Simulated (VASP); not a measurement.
# Rh(111), layer by layer

A slab of 7 layers with Rh(111) faces, relaxed. Computed with PBEsol in VASP (a plane-wave cutoff of 320 eV and 15 × 15 × 1 k-points). The curves give the density of states an atom of a layer. Energies come in steps of 0.2 eV.

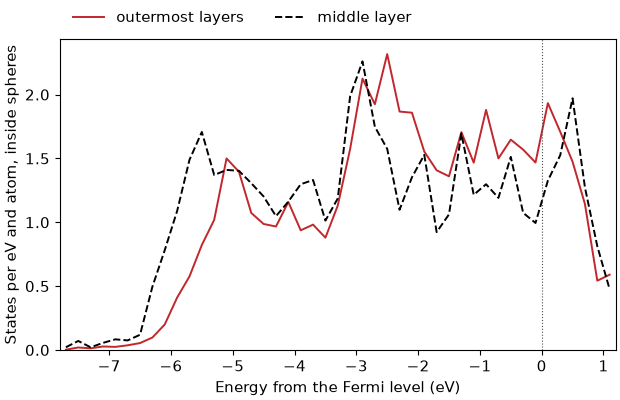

The filled d states are spread less widely at the surface: their standard deviation is 1.6 eV there and 1.7 eV in the middle. The centre of the filled d band lies 0.5 eV higher in the outermost layers. Spin–orbit coupling isn't included.

Cost of the run (VASP, SCF, PBEsol, Rh, 7 atoms, k-mesh 15×15×1, cutoff 320 eV): 65 s of wall time on 4 MPI ranks of AMD EPYC 7R43 (Zen 3), shared host.
